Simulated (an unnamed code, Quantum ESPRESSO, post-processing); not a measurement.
# honeycomb BeS, 1 layer: response to a perpendicular field, part 5 of 5

How does honeycomb BeS, 1 layer respond to a gate-like field without added charge?

Quantum ESPRESSO 7.5; plane-wave DFT, PBE, GBRV ultrasoft pseudopotentials; geometry and cross-check by the unnamed code with PAW datasets.

So far. Step 13 (Band structure: field -0.2 V/Å): Along this path the valence top lies at K and the conduction bottom at M. Step 14 (Valence density): The density integrates to 10.000 electrons, as the 10 of the input ask.

**16. Charge moved by a field of 0.2 V/Å**

Numbers from this step:

* largest charge moved across a plane: 0.001029 e/Å²
* dipole step: -0.5025 eV

The planar mean by z:

| z (Å) | planar mean (e/Å³) |
| --- | --- |
| 2 | 6.7e-9 |
| 4 | 1.1e-6 |
| 6 | 1.1e-4 |
| 8 | 2.6e-4 |
| 10 | -5.8e-4 |
| 12 | -1.1e-5 |
| 14 | -5.7e-8 |

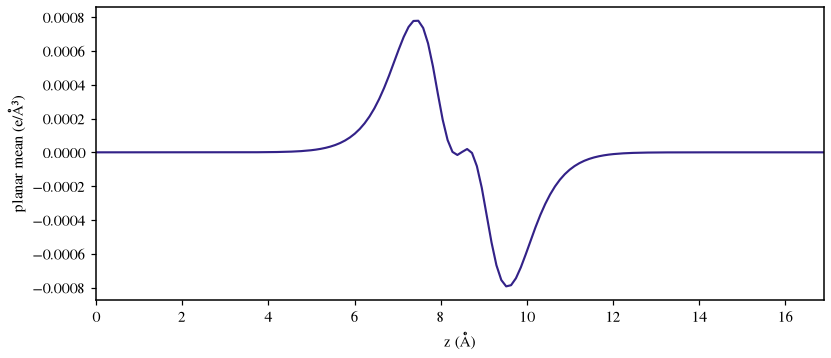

Planar mean, plotted against z.

Running integral, electrons below z against z:

| z (Å) | running integral, electrons below z (e/Å²) |
| --- | --- |
| 3 | 3.9e-8 |
| 4 | 5.1e-7 |
| 5 | 6.0e-6 |
| 6 | 5.8e-5 |
| 7 | 3.9e-4 |
| 8 | 0.00101 |
| 9 | 9.8e-4 |
| 10 | 3.1e-4 |
| 11 | 4.0e-5 |
| 12 | 3.7e-6 |
| 13 | 2.7e-7 |
| 14 | 1.8e-8 |

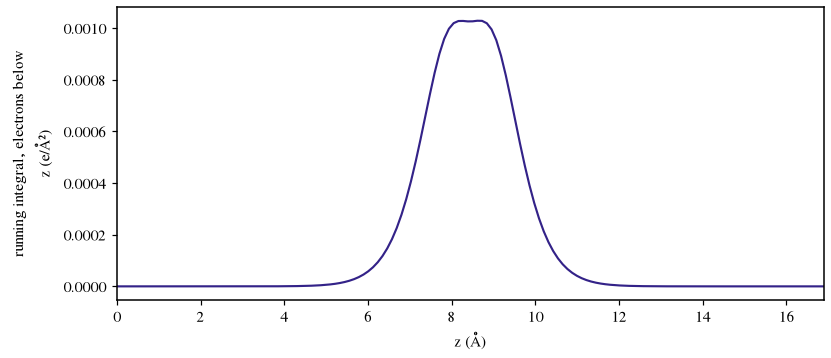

Running integral, electrons below z against z.

**17. Polarisability from the dipole between 0 and 0.1 V/A**

Numbers from this step:

- change of slope in the vacuum: 0.10000 eV/Å
- polarisability a cell: 2.063 Å³
- sheet polarisability 4πα/A: 2.508 Å

The change of the potential energy, second field less first by z:

| z (Å) | change of the potential energy, second field less first (eV) |
| --- | --- |
| 0 | -0.362 |
| 2 | -0.524 |
| 4 | -0.324 |
| 6 | -0.126 |
| 8 | -0.00387 |
| 10 | 0.0410 |
| 12 | 0.225 |
| 14 | 0.425 |
| 16 | 0.625 |

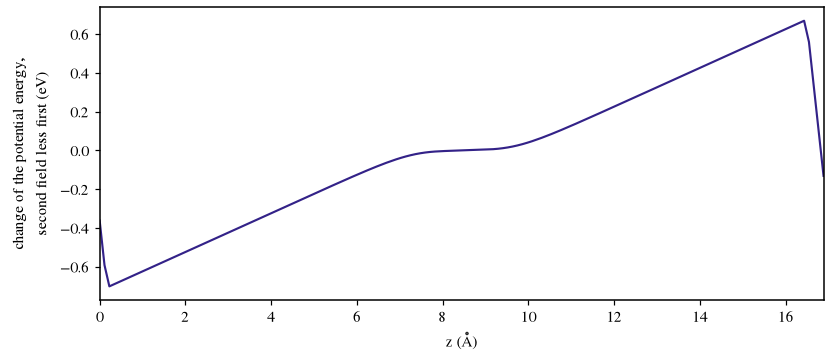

Change of the potential energy, second field less first against z.

**18. Dipole against field**

Dipole along the normal, dipole moment against applied field:

| applied field (V/Å) | dipole along the normal, dipole moment (e·Å) |
| --- | --- |
| -0.200 | -0.0287 |
| 0.000 | 0 |
| 0.100 | 0.0143 |
| 0.200 | 0.0287 |

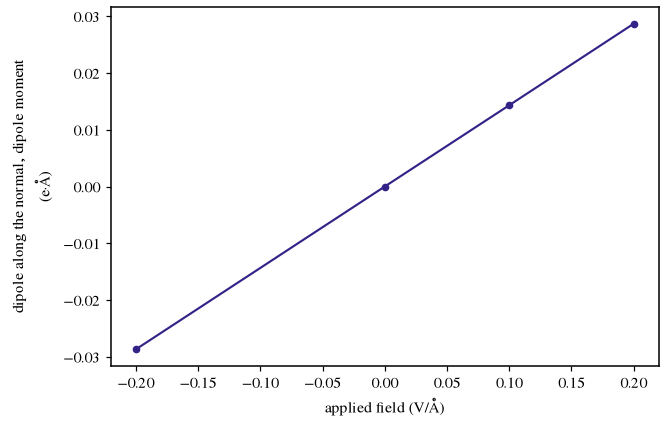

Dipole along the normal, dipole moment against applied field.

**19. The same in the unnamed code: field 0.1 V/Å**

A second code with its own PAW datasets, on the same atoms.

Level of this step: plane-wave DFT, PBE, unnamed-code PAW (unnamed code).

The input, input.yaml:

```yaml
crystal:
  lattice:
    - [3.4543536414, 0.0, 0.0]
    - [-1.7271768207, 2.9915580071, 0.0]
    - [0.0, 0.0, 17.0]
  atoms:
    - { symbol: S, position: [0.6666666667, 0.3333333333, 0.5000001871] }
    - { symbol: Be, position: [0.3333333333, 0.6666666667, 0.4999998129] }
kpoints:
  mp_grid: { grid: [12, 12, 1] }
hamiltonian:
  xc: pbe
scf:
  occupations: { method: fermi_dirac, width: 0.054 }
  convergence: { dr2_threshold: 1.0e-09 }
efield:
  axis: 3
  dipole_correction: true
  ramp_position: 0.97
  ramp_width: 0.04
  amplitude: 0.1
output:
  write_potential: true
  write_density: true
  volumetric_format: npy
```

Launch:

```bash
$ dft run input.yaml --threads 2 --pin off --max-ram 4096MiB --backend cpu --events-out ev --progress --plain --runs-dir out
```

Numbers of over 12 decimals in the logs are rounded to 6 here.

The log of the run:

```text
[...]
Crystal: 2 atoms, lattice volume = 175.676 Å³
Basis set: ecut = 420 eV, 3405 PW (Γ)
Bands: 8, of which v1, the nominal top of the filled ones, is band 4 counted from 1 (3 counted from 0)
Symmetry: 6 space group operations
k-points: 19 of 144 (time reversal used)
[...]
SCF iter   1: F=—  HF=-996.891364 eV  |F-HF|=—  |Δ(HF+E_count)|=         —  Δρ=2.16e-2  dr2=1.10e0  ethr=3.10e-3  p=0.015 e·Å  D=1.57e-2 V/Å  ΔV_dip=-0.27 eV  dr2_dipole=8.67e-6  V_vac-E_F(+/−)=6.59/5.32 eV  ⟨swp⟩=9.0  Hψ=1683  notcnv=0
[...]
SCF iter   9: F=-996.557872 eV  HF=-996.557872 eV  |F-HF|=3.89e-11  |Δ(HF+E_count)|=  8.50e-11  Δρ=1.96e-7  dr2=9.00e-11  ethr=1.25e-11  p=0.014 e·Å  D=1.48e-2 V/Å  ΔV_dip=-0.25 eV  dr2_dipole=3.00e-13  V_vac-E_F(+/−)=4.80/3.52 eV  ⟨swp⟩=5.5  Hψ=750  notcnv=0
SCF 1 converged in 9 iterations: F = -996.557872 eV  dr2 = 9.00e-11
[...]
WARN: The output density's exchange-correlation potential varies sharply where the density is thin. Do not read a vacuum level from v_tot or v_xc, or from such a field of the output density. On a cell that repeats whose density bears no net charge and no dipole along the vacuum's axis use v_es (v_loc + v_h of the components); under efield.dipole_correction with no amplitude use v_es + v_field, which holds any externa [...]
SCF converged after 9 iterations
Free energy (F): -996.557872 eV
[...]
Internal energy: -996.557872 eV  (E = F + TS)
E sigma→0 (E₀):  -996.557872 eV
Fermi energy:    -2.352653 eV
Dipole field:    D = 0.014768 V/Å  (p = 0.014338 e·Å, saw-weighted, corrected)
Work function:   not extracted (applied field tilts the vacuum); planar V_es + V_field profile in the machine report
[...]
--- Band table (eV; the first three rows and the last of 19) ---
[...]
```

The job ended after 3.1 s (2 threads of Arm Neoverse V1, shared host; peak memory 0.35 GiB).

Read from the output:

| Property | Result |
| --- | --- |
| free energy | -996.5579 eV |
| Fermi energy | -2.353 eV |
| dipole along the normal | 0.01434 e·Å |

At 0.1 V/Å the unnamed code's dipole is 0.0143 e Å against 0.0143 from pw.x.

**20. The same in the unnamed code: field -0.1 V/Å**

input.yaml, as its differences from the input of step 19:

```diff
@@ -20,3 +20,3 @@
   ramp_width: 0.04
-  amplitude: 0.1
+  amplitude: -0.1
 output:
```

The log of the run:

```text
[...]
Crystal: 2 atoms, lattice volume = 175.676 Å³
Basis set: ecut = 420 eV, 3405 PW (Γ)
Bands: 8, of which v1, the nominal top of the filled ones, is band 4 counted from 1 (3 counted from 0)
Symmetry: 6 space group operations
k-points: 19 of 144 (time reversal used)
[...]
SCF converged after 9 iterations
Free energy (F): -996.557873 eV
[...]
Internal energy: -996.557873 eV  (E = F + TS)
E sigma→0 (E₀):  -996.557873 eV
Fermi energy:    -2.381631 eV
Dipole field:    D = -0.014771 V/Å  (p = -0.014340 e·Å, saw-weighted, corrected)
Work function:   not extracted (applied field tilts the vacuum); planar V_es + V_field profile in the machine report
[...]
--- Band table (eV; the first three rows and the last of 19) ---
[...]
```

It took 3 s on 2 threads; peak memory 0.35 GiB; 5.6 s of CPU time.

Numbers from this step:

- Fermi energy: -2.382 eV
- dipole along the normal: -0.01434 e·Å

**21. Dipole against field, the unnamed code**

Dipole along the normal, dipole moment against applied field:

| applied field (V/Å) | dipole along the normal, dipole moment (e·Å) |
| --- | --- |
| -0.1000 | -0.0143 |
| 0.0000 | -1.7e-6 |
| 0.1000 | 0.0143 |

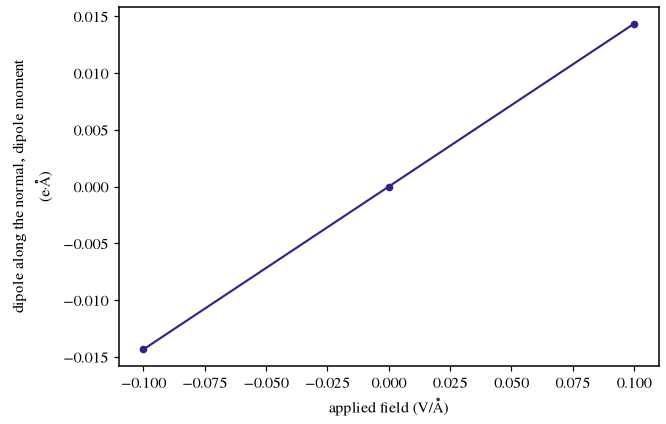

Dipole along the normal, dipole moment against applied field.

**22. Self-consistent run, with nosym = True**

How much does a setting matter? One run is repeated with a change.

Level of this step: plane-wave DFT, PBE, GBRV ultrasoft pseudopotentials (Quantum ESPRESSO 7.5).

The input, f1.w0.in:

```
&control
  prefix = 'f1.w0'
  outdir = './out'
  pseudo_dir = './pseudo'
  calculation = 'scf'
  tprnfor = .true.
  tefield = .true.
  dipfield = .true.
/
&system
  ibrav = 0
  nat = 2
  ntyp = 2
  ecutwfc = 40
  ecutrho = 200
  occupations = 'smearing'
  smearing = 'fd'
  degauss = 0.004
  edir = 3
  emaxpos = 0.97
  eopreg = 0.04
  eamp = 0.00194469
  nosym = .true.
/
&electrons
  conv_thr = 1e-09
  mixing_beta = 0.4
  electron_maxstep = 120
  mixing_mode = 'plain'
/
ATOMIC_SPECIES
  S   32.0600  s_pbe_v1.4.uspp.F.UPF
  Be  9.0122  be_pbe_v1.4.uspp.F.UPF
CELL_PARAMETERS angstrom
  3.45435364144082 -0.00000000000000 -0.00000000000000
  -1.72717682072041 2.99155800714304 -0.00000000000000
  -0.00000000000000 -0.00000000000000 17.00000000000000
ATOMIC_POSITIONS crystal
  S   0.666666666667 0.333333333333 0.500000187071
  Be  0.333333333333 0.666666666667 0.499999812929
K_POINTS automatic
  12 12 1 0 0 0
```

Launch:

```bash
$ OMP_NUM_THREADS=1 mpirun -n 2 pw.x -nk 2 -in f1.w0.in > f1.w0.out
```

The log of the run:

```text
[banner, memory and clock lines left out]
Program PWSCF v.7.5 starts
[citation notice left out]

[...]
bravais-lattice index     =            0
     lattice parameter (alat)  =       6.5278  a.u.
     unit-cell volume          =    1185.5224 (a.u.)^3
     number of atoms/cell      =            2
     number of atomic types    =            2
     number of electrons       =        10.00
     number of Kohn-Sham states=            9
     kinetic-energy cutoff     =      40.0000  Ry
     charge density cutoff     =     200.0000  Ry
     scf convergence threshold =      1.0E-09
     mixing beta               =       0.4000
     number of iterations used =            8  plain     mixing
     Exchange-correlation=  SLA  PW   PBX  PBC
                           (   1   4   3   4   0   0   0)

[...]
PseudoPot. # 1 for S  read from file:
     ./pseudo/s_pbe_v1.4.uspp.F.UPF
     Pseudo is Ultrasoft + core correction, Zval =  6.0
     Generated by new atomic code, or converted to UPF format
     Using radial grid of  907 points,  6 beta functions with:
                l(1) =   0
                l(2) =   0
                l(3) =   1
                l(4) =   1
                l(5) =   2
                l(6) =   2
     Q(r) pseudized with  8 coefficients,  rinner =    1.300   1.300   1.300
                                                       1.300   1.300

     PseudoPot. # 2 for Be read from file:
     ./pseudo/be_pbe_v1.4.uspp.F.UPF
     Pseudo is Ultrasoft, Zval =  4.0
     Generated by new atomic code, or converted to UPF format
     Using radial grid of  769 points,  6 beta functions with:
                l(1) =   0
                l(2) =   0
                l(3) =   0
                l(4) =   1
                l(5) =   1
                l(6) =   2
     Q(r) pseudized with 10 coefficients,  rinner =    1.000   1.000   1.000
                                                       1.000   1.000

     atomic species   valence    mass     pseudopotential
     S                 6.00    32.06000     S ( 1.00)
     Be                4.00     9.01220     Be( 1.00)

     No symmetry found

[...]
number of k points=    74  Fermi-Dirac smearing, width (Ry)=  0.0040
[...]
Dense  grid:    56635 G-vectors     FFT dimensions: (  30,  30, 150)

     Smooth grid:    40515 G-vectors     FFT dimensions: (  27,  27, 135)

     Initial potential from superposition of free atoms

     starting charge       9.9998, renormalised to      10.0000

     negative rho (up, down):  8.600E-05 0.000E+00

     Adding external electric field

     Computed dipole along edir(3) :
        Dipole               -0.0000 Ry au,         -0.0000 Debye
        Dipole field         -0.0000 Ry au,

        E field amplitude [Ha a.u.]:  1.9447E-03
        Potential amp.        0.1199 Ry
        Total length         30.8403 bohr

     Starting wfcs are    9 randomized atomic wfcs

     Self-consistent Calculation

     iteration #  1     ecut=    40.00 Ry     beta= 0.40
     Davidson diagonalization with overlap
     ethr =  1.00E-02,  avg # of iterations =  5.8

     Threshold (ethr) on eigenvalues was too large:
     Diagonalizing with lowered threshold

     Davidson diagonalization with overlap
     ethr =  7.64E-04,  avg # of iterations =  1.4

     negative rho (up, down):  8.024E-05 0.000E+00

     Adding external electric field

     Computed dipole along edir(3) :
        Dipole                0.0272 Ry au,          0.0690 Debye
        Dipole field          0.0003 Ry au,

        E field amplitude [Ha a.u.]:  1.9447E-03
        Potential amp.        0.1022 Ry
        Total length         30.8403 bohr

     total energy              =     -52.46823002 Ry
     estimated scf accuracy    <       0.07855313 Ry

     iteration #  2     ecut=    40.00 Ry     beta= 0.40
[...]
negative rho (up, down):  8.186E-05 0.000E+00

[...]
Dipole                0.0232 Ry au,          0.0589 Debye
[...]
E field amplitude [Ha a.u.]:  1.9447E-03
[...]
total energy              =     -52.47033712 Ry
     estimated scf accuracy    <       0.01382891 Ry

     iteration #  3     ecut=    40.00 Ry     beta= 0.40
[...]
negative rho (up, down):  8.384E-05 0.000E+00

[...]
Dipole                0.0292 Ry au,          0.0742 Debye
[...]
E field amplitude [Ha a.u.]:  1.9447E-03
[...]
total energy              =     -52.47140009 Ry
     estimated scf accuracy    <       0.00140001 Ry

     iteration #  4     ecut=    40.00 Ry     beta= 0.40
[...]
c_bands:  1 eigenvalues not converged
     c_bands:  1 eigenvalues not converged
[...]
negative rho (up, down):  8.452E-05 0.000E+00

[...]
Dipole                0.0258 Ry au,          0.0655 Debye
[...]
E field amplitude [Ha a.u.]:  1.9447E-03
[...]
total energy              =     -52.47154096 Ry
     estimated scf accuracy    <       0.00008436 Ry

     iteration #  5     ecut=    40.00 Ry     beta= 0.40
[...]
negative rho (up, down):  8.527E-05 0.000E+00

[...]
Dipole                0.0273 Ry au,          0.0693 Debye
[...]
E field amplitude [Ha a.u.]:  1.9447E-03
[...]
total energy              =     -52.47155470 Ry
     estimated scf accuracy    <       0.00001932 Ry

     iteration #  6     ecut=    40.00 Ry     beta= 0.40
[...]
negative rho (up, down):  8.563E-05 0.000E+00

[...]
Dipole                0.0271 Ry au,          0.0689 Debye
[...]
E field amplitude [Ha a.u.]:  1.9447E-03
[...]
total energy              =     -52.47155760 Ry
     estimated scf accuracy    <       0.00000042 Ry

     iteration #  7     ecut=    40.00 Ry     beta= 0.40
[...]
negative rho (up, down):  8.593E-05 0.000E+00

[...]
Dipole                0.0271 Ry au,          0.0688 Debye
[...]
E field amplitude [Ha a.u.]:  1.9447E-03
[...]
total energy              =     -52.47155796 Ry
     estimated scf accuracy    <       0.00000006 Ry

     iteration #  8     ecut=    40.00 Ry     beta= 0.40
[...]
negative rho (up, down):  8.604E-05 0.000E+00

[...]
Dipole                0.0271 Ry au,          0.0689 Debye
[...]
E field amplitude [Ha a.u.]:  1.9447E-03
[...]
total energy              =     -52.47155796 Ry
     estimated scf accuracy    <       0.00000002 Ry

     iteration #  9     ecut=    40.00 Ry     beta= 0.40
[...]
negative rho (up, down):  8.622E-05 0.000E+00

[...]
Dipole                0.0271 Ry au,          0.0688 Debye
[...]
E field amplitude [Ha a.u.]:  1.9447E-03
[...]
End of self-consistent calculation

          k = 0.0000 0.0000 0.0000 (  5117 PWs)   bands (ev):

  -103.1106 -16.7117  -6.6059  -5.1078  -5.1078   0.4118   1.4871   2.0245
     2.0246

          k = 0.0000 0.0962 0.0000 (  5103 PWs)   bands (ev):

  -103.1105 -16.6566  -6.5236  -5.4654  -5.2354   0.5709   1.5873   1.8997
     2.0266

[...]
the Fermi energy is    -2.8531 ev

!    total energy              =     -52.47155796 Ry
     estimated scf accuracy    <          5.5E-10 Ry
     smearing contrib. (-TS)   =      -0.00000000 Ry
     internal energy E=F+TS    =     -52.47155796 Ry

     The total energy is F=E-TS. E is the sum of the following terms:
     one-electron contribution =    -162.68161262 Ry
     hartree contribution      =      77.46371264 Ry
     xc contribution           =     -13.51153583 Ry
     ewald contribution        =      46.25797538 Ry
     electric field correction =      -0.00009754 Ry

     convergence has been achieved in   9 iterations

     negative rho (up, down):  8.622E-05 0.000E+00

     Forces acting on atoms (cartesian axes, Ry/au):

     atom    1 type  1   force =     0.00000029    0.00000011   -0.00075701
     atom    2 type  2   force =    -0.00000029   -0.00000011    0.00075701

     Total force =     0.001071     Total SCF correction =     0.000030

[...]
```

Beside the run it was changed from:

| quantity | this run | unchanged run | difference |
| --- | --- | --- | --- |
| dipole along the normal (e·Å) | 0.01432 | 0.01432 | 0 |
| free energy (eV) | -713.9119 | -713.9119 | 0 |
| SCF iterations | 9 | 9 |  |

The free energy moves by +0 meV an atom.

This run starts from superposed atoms, the unchanged one from a saved density, so their iteration counts don't compare.

The physical values in this table stay within 0.05 %.

**23. A check by hand**

α = Δp/E = (0.01432 − (0.00000)) e Å / 0.1 V/Å = 0.1432 e Å²/V; times e/(4πε₀) = 14.40 V Å this is 2.063 Å³. With A = 10.334 Å², 4πα/A = 2.508 Å.

**24. Summary of results**

```
polarisability along the normal, a cell    : 2.06 Å³
sheet polarisability 4πα/A                 : 2.51 Å
dipole without a field                     : 0 e·Å
Kohn-Sham ionisation potential, upper face : 6.42 eV
gap along the path at 0 V/Å                : 4.48 eV
gap along the path at 0.2 V/Å              : 4.48 eV
gap along the path at -0.2 V/Å             : 4.48 eV
```

**Reading.** The sheet answers a field with a polarisability of 2.06 Å³ a cell, or 4πα/A = 2.51 Å (PBE, GBRV ultrasoft). In pw.x the dipole follows the field linearly over the range tried. A perfect conductor 2.51 Å thick would screen alike; the outer atoms lie 0.00 Å apart. At 0.1 V/Å the sheet takes 0.251 eV off the potential drop. At 0.2 V/Å the gap along the path is unchanged within 0.01 eV. Quantum ESPRESSO and the unnamed code give 2.063 and 2.065 Å³ for the polarisability (pw.x from 0 and 0.1 V/Å, the unnamed code from ±0.1 V/Å), which agree. The ions stay at their zero-field places, so this is the electrons' response alone. Semilocal gaps are too small, and in strong fields empty levels can belong to the vacuum.

[Logs are printed without paths, hosts, clocks, repeated set-up lines and the standing remarks that a program may print on its own settings, such as how far it seeks lower states.]

[Hosts, paths, dates, database ids (printed as entryN), source tags and the programs' standing remarks are cut or masked in the printed files.]

[Maps of the electrostatic potential energy from the unnamed code leave out the sawtooth potential of an applied field or a dipole correction, so their vacuum need not be flat; planar profiles and work functions include it.]
